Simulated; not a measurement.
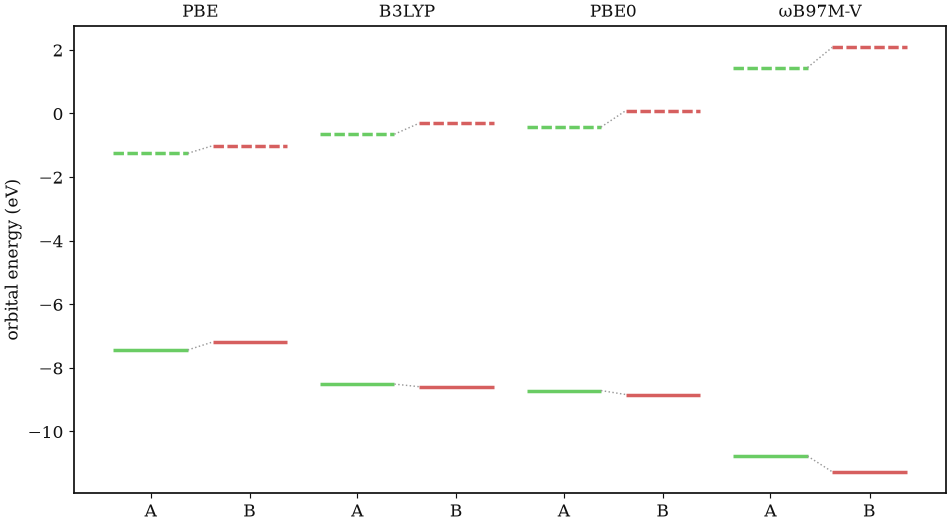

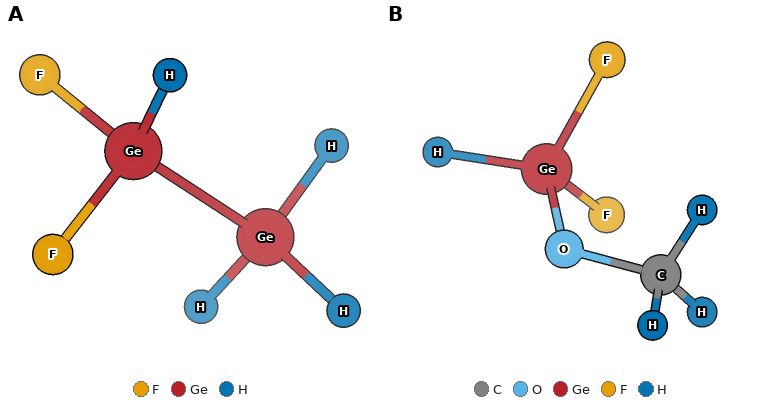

One change: A, Ge₂H₄F₂ (SMILES [F][GeH]([F])[GeH3]), becomes B, CH₄F₂GeO (SMILES C[O][GeH]([F])[F]). GeH₃ on Ge is replaced by CH₃O (bound through O). HOMO (solid) and LUMO (dashed) computed in def2-TZVPP at PBE0-D4/def2-TZVP geometries, both minima by their frequencies, gas phase. Empty levels above zero depend strongly on the basis.

Q: What does the change do to HOMO and LUMO?

A: PBE: the HOMO rises by 0.25 eV, the LUMO rises by 0.24 eV, and the separation goes from 6.18 to 6.17 eV. B3LYP: the HOMO falls by 0.08 eV, the LUMO rises by 0.35 eV, and the separation goes from 7.86 to 8.28 eV. PBE0: the HOMO falls by 0.12 eV, the LUMO rises by 0.52 eV, and the separation goes from 8.28 to 8.93 eV. ωB97M-V: the HOMO falls by 0.50 eV, the LUMO rises by 0.64 eV, and the separation goes from 12.22 to 13.35 eV.

Q: Do the functionals agree on the effect?

A: Not on every direction; the HOMO shift lies between −0.50 and 0.25 eV and the LUMO shift between 0.24 and 0.64 eV, while the separations themselves differ by up to 7.2 eV between functionals.

Caveats: one conformer of each flexible molecule.
